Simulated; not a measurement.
# Amorphous Zn₁₂Cd₂₇Se₃₉: density of states

Amorphous Zn₁₂Cd₂₇Se₃₉. The cell has 78 atoms. It was melted and quenched with a classical force field, then relaxed with the functional used here. A PBEsol calculation by the program (a plane-wave cutoff of 420 eV and the Γ point alone). The curves show what each element contributes.

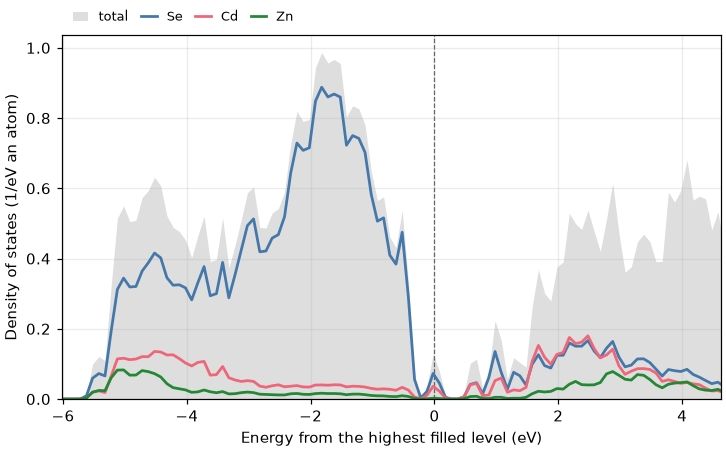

The gap between the highest filled and the lowest empty level is 0.6 eV. Only the Γ point was run; other k-points may narrow this a little. The uppermost 1.5 eV of filled states are almost all Se p. The coloured curves come from projections on atomic orbitals, which miss part of the empty states. PBEsol as a rule gives too small a gap. Another cell of the same composition would give somewhat different levels, above all at the edges of the gap, where single levels can stand apart from the rest.

Cost of the run (SCF and DOS, PBEsol, Zn4Cd9Se13, 78 atoms, k-mesh 1×1×1, cutoff 420 eV): 2.4 min of wall time on 4 threads of Arm Neoverse V1, shared host.
